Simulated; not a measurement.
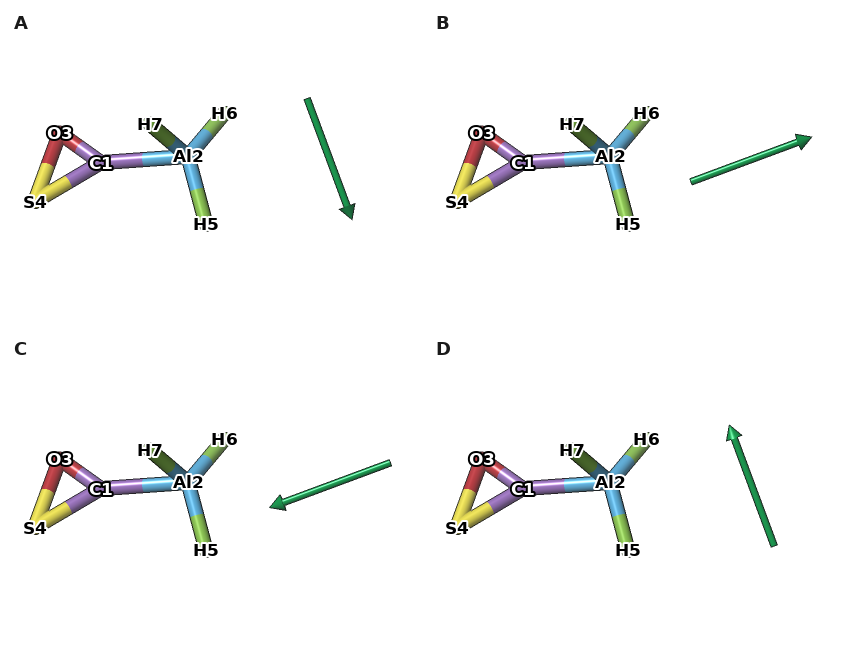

The same molecule four times, each with an arrow. The computed structure is the end point of a PBE-D4/def2-SVP optimisation. No frequency run is at hand to confirm it as a minimum. Method: RKS PBE-D4/def2-SVP.

> Which arrow points along the dipole moment, from the negative to the positive end?

C. The dipole moment is 2.68 D; it points from the side of H6 to the side of S4 (the outermost atoms at the two ends).

Timing: the run behind this (7 atoms in its input) needed 31 s on 2 threads of Arm Neoverse V2. The host was shared, so the time is rough. The program was a development build.
